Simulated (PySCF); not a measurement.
## Electronic structure of C4H7NOSi in real space

```yaml
atoms:
  - { symbol: N, position_ang: [-1.4919, -2.4790, 1.2582] }
  - { symbol: C, position_ang: [-1.2010, -1.6024, 0.5812] }
  - { symbol: C, position_ang: [-0.8142, -0.5015, -0.2416] }
  - { symbol: C, position_ang: [0.6535, -0.6314, -0.6952] }
  - { symbol: C, position_ang: [1.4595, 0.6206, -0.2844] }
  - { symbol: O, position_ang: [0.6487, 1.5859, 0.3390] }
  - { symbol: Si, position_ang: [-0.8809, 1.1801, 0.7032] }
  - { symbol: H, position_ang: [-1.4873, -0.4827, -1.1020] }
  - { symbol: H, position_ang: [1.1035, -1.5157, -0.2410] }
  - { symbol: H, position_ang: [0.6969, -0.7576, -1.7771] }
  - { symbol: H, position_ang: [2.2579, 0.3546, 0.4154] }
  - { symbol: H, position_ang: [1.9156, 1.0964, -1.1580] }
  - { symbol: H, position_ang: [-1.0693, 1.0119, 2.1376] }
  - { symbol: H, position_ang: [-1.7910, 2.1210, 0.0646] }
```

Geometry: GFN2-xTB.

These are results of revPBE/pcSseg-1, SCF density, gas phase, non-relativistic in PySCF, not measurements.

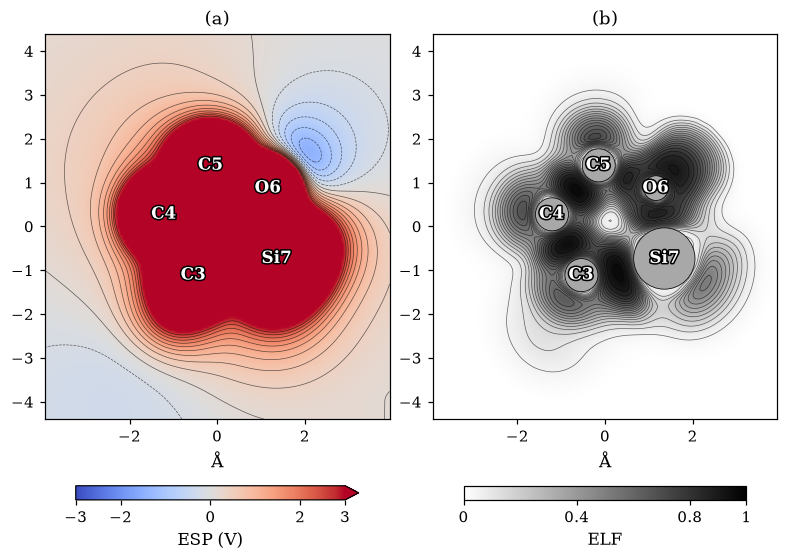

Figure 1. (a) electrostatic potential; (b) ELF on the plane of atoms C3, C4 and C5. Grey discs cover the atomic cores in the ELF map.

Question: Describe what can be read from this map.

Answer:
- Atoms in the plane: C, O and Si.
- C–O (1.41 Å): the ELF peaks at about 0.85 between the atoms; a shared but strongly polarised pair.
- Si–O (1.62 Å): the ELF peaks at about 0.90 between the atoms: a short, strongly polar bond.
- C–Si (1.93 Å): the ELF peaks at about 0.95 between the atoms (a covalent bond).
- C–C (1.54 Å): the ELF peaks at about 0.95 between the atoms, as expected for a covalent bond.
- The ELF also peaks beside O6, away from the bonds: lone-pair regions.
- In this plane, outside the dense part of the molecule, the potential is most negative (−1.5 V) near O6.

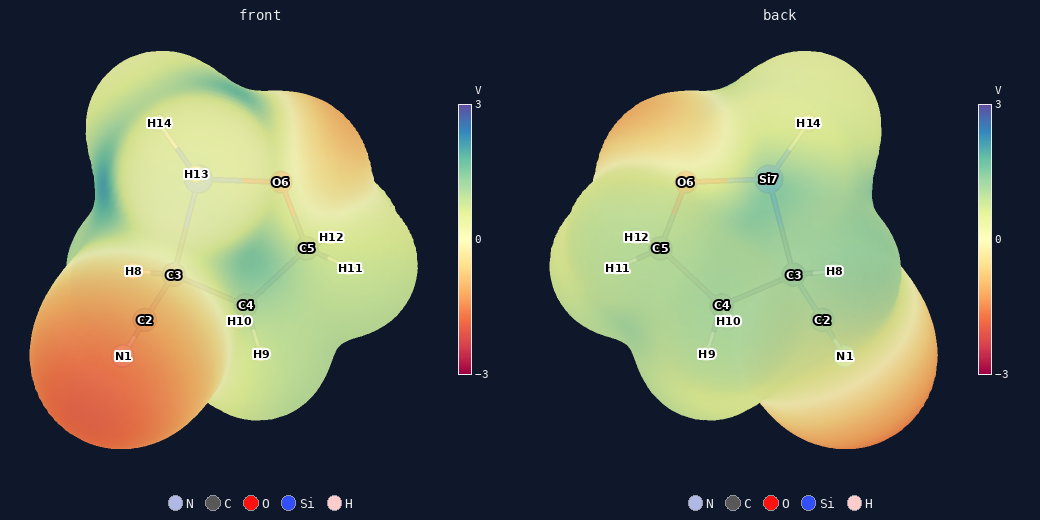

Figure 2. The electrostatic potential painted on the density surface at 0.002 e/bohr³, seen from the front and from behind; the colour scale runs from red (negative) to blue (positive).

Question: Which sites attract a positive test charge, and which a negative one?

Answer: A positive charge is drawn to the negative regions and a negative charge to the positive ones. The most negative region (about −1.9 V) lies over N1, the most positive (about +2.0 V) over Si7. N1 is a likely acceptor of a hydrogen bond.

Question: How polar is the molecule by this calculation?

Answer: Its dipole moment is 3.56 D.

Timing: the revPBE/pcSseg-1 NMR shielding run behind this (14 atoms in its input) took 26 s (wall time) on one thread of Arm Neoverse V2, with a peak memory of 0.65 GiB. The host was shared with other jobs, which can slow a run.
